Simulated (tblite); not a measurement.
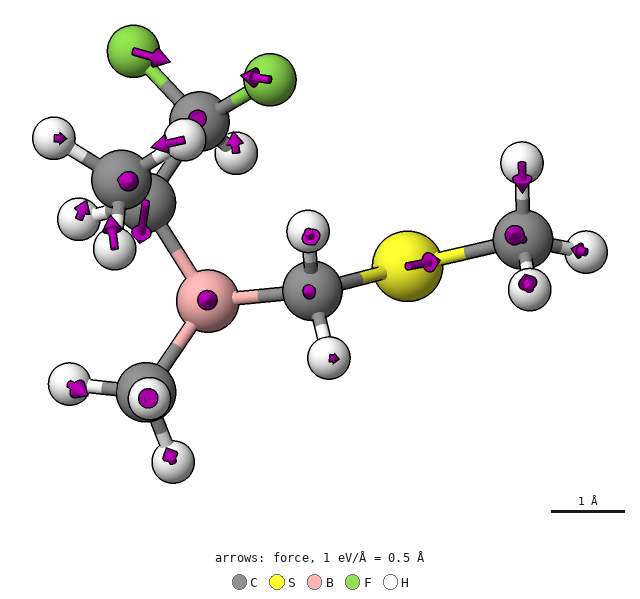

Starting geometry of C$_{6}$H$_{13}$BF$_{2}$S with the computed forces as purple arrows. The picture is a ball-and-stick view, seen at a tilt.

All numbers below come from GFN2-xTB geometry optimisation, gas phase (tblite 0.8.0). 

Question: Is this structure relaxed? If not, where do the atoms go?

Answer: It isn't relaxed: the largest force vector, on the B atom, is 2.68 eV/Å. The final displacements have little in common with the starting forces (cosine between the two patterns 0.19). The largest move after the best rigid fit is that of an H atom, 1.18 Å. By element the largest moves are H 1.18 Å, F 0.68 Å, S 0.65 Å, B 0.61 Å, C 0.56 Å. Some distances before and after: C–S 1.803 → 1.852 Å, C–C 1.505 → 1.542 Å, B–C 1.613 → 1.578 Å, C–F 1.396 → 1.362 Å. Among the angles between lasting bonds that change: C–S–C 110.7° → 99.8°, C–B–C 114.5° → 121.5°, S–C–B 111.5° → 104.7°. Among other motions, groups turn about C–S by about 30°, C–C by about 25°, C–S by about 20°. Over 166 geometry steps the energy falls by 108.1 kJ/mol.

Timing: the GFN2-xTB geometry optimisation behind this (23 atoms in its input) needed 1.3 s of wall time on one thread of Arm Neoverse V2, with a peak memory of 0.18 GiB. The host was shared with other jobs, which can slow a run.
